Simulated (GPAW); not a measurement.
Consider zinc-blende (GaAs)1-x(GaP)x, x = 0.125.

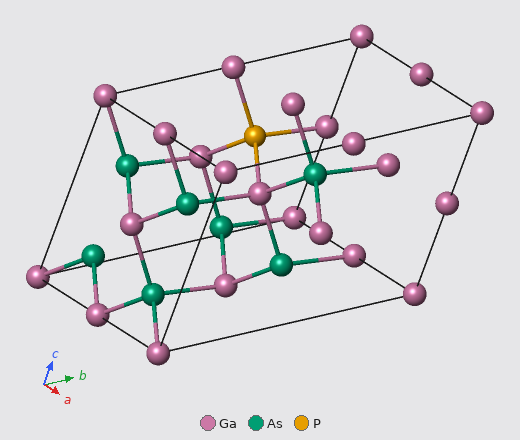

The structure (gallium pink, arsenic teal, phosphorus orange). Bonds to atoms that aren't drawn are left out. Some periodic images of atoms are drawn too.

```xyz
16
Lattice="0.0000 5.6277 5.6277 5.6277 0.0000 5.6277 5.6277 5.6277 0.0000" Properties=species:S:1:pos:R:3 pbc="T T T"
Ga    5.6299    5.6307    0.0095
As    1.4183    1.4128    1.4034
Ga    8.4270    2.8552    5.6098
As    4.2271    4.2271    1.4242
Ga    8.4126    5.5904    2.8311
As    4.2079    1.3898    4.2235
Ga    5.6428    2.8163    2.8427
P     7.0306    4.2078    4.2144
Ga    5.6303    2.8136    8.4349
As    1.4049    4.2330    4.2142
Ga    2.8238    5.6473    2.8236
As    4.2324    7.0456    4.2342
Ga    2.8060    2.8163    5.6181
As    4.2199    4.2148    7.0259
Ga    5.6596    5.5945    5.6022
As    7.0360    7.0325    7.0317
```

Absorber: atom 1, with 4 As at 2.44 Å (tetrahedral). Method: GPAW, LDA, excited-electron core hole (neutral cell), 16-atom cell with 8.0 Å between holes, 4×4×4 k points, dipole transitions, Gaussian full width 1.82 eV up to 4 eV, rising linearly to 3.5 eV at 25 eV.

Question: Predict the near-edge structure at the Ga K edge.

Main maxima up to 26 eV above the zero (height): 4.4 eV (1.85), 12.2 eV (1.29) and 19.0 eV (0.78). A K edge sees empty p states on the absorber. 

The Ga K spectrum (energy from the bottom of the conduction band, which holds the excited electron; intensity scaled to a mean of 1 over the first 20 eV):

| E (eV) | intensity |
| --- | --- |
| -2.0 | 0.00 |
| -0.5 | 0.03 |
| 1.0 | 0.45 |
| 2.5 | 1.16 |
| 4.0 | 1.80 |
| 5.5 | 1.44 |
| 7.0 | 1.04 |
| 8.5 | 0.93 |
| 10.0 | 0.94 |
| 11.5 | 1.22 |
| 13.0 | 1.19 |
| 14.5 | 0.84 |
| 16.0 | 0.64 |
| 17.5 | 0.70 |
| 19.0 | 0.78 |
| 20.5 | 0.74 |
| 22.0 | 0.74 |
| 23.5 | 0.72 |
| 25.0 | 0.70 |
| 26.5 | 0.74 |

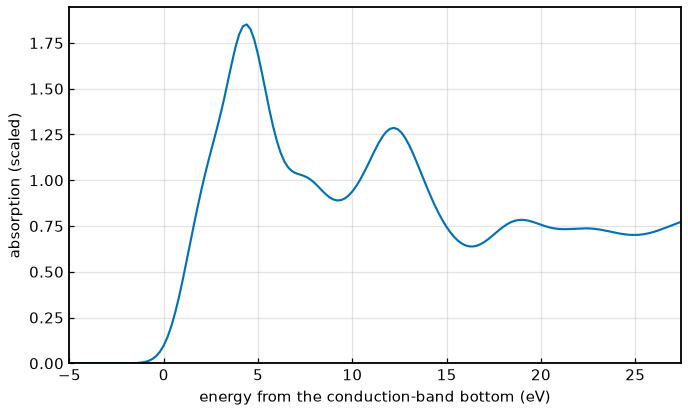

The Ga K edge.

The script folds with a Gaussian, whereas the core hole's own line is a Lorentzian, so the onset is too steep and the first peak too high. Lifetime broadening is put in by hand, and intensities beyond about 20 eV depend on it and on the partial waves; weight that the partial waves miss at high energy is lost.

What the underlying runs cost (GPAW, LDA, Ga8As7P, 16 atoms, k-mesh 3×3×3, cutoff 400 eV), all on 4 MPI ranks of Arm Neoverse V2, shared host:

| run | spectrum's k-mesh | empty bands | core hole | wall time |
| --- | --- | --- | --- | --- |
| SCF | – | – | – | 34 s |
| core-level spectrum | 4×4×4 | 182 | XCH | 5.4 min |

[Banner, clock and machine lines of the logs are left out without a mark of their own.]

[Logs are printed without paths, hosts, clocks, repeated set-up lines and the standing remarks that a program may print on its own settings, such as how far it seeks lower states.]

[Hosts, paths, dates, database ids (printed as entryN), source tags and the programs' standing remarks are cut or masked in the printed files.]

[Lists of maxima count a maximum above −3 eV only where it reaches 4 % of the highest in the window and stands out from its surroundings by 2 % of it (1.5 % where it reaches 55 %); shoulders and weaker maxima are passed over, and of the rest the first, up to two pre-edge ones and the few strongest are named.]
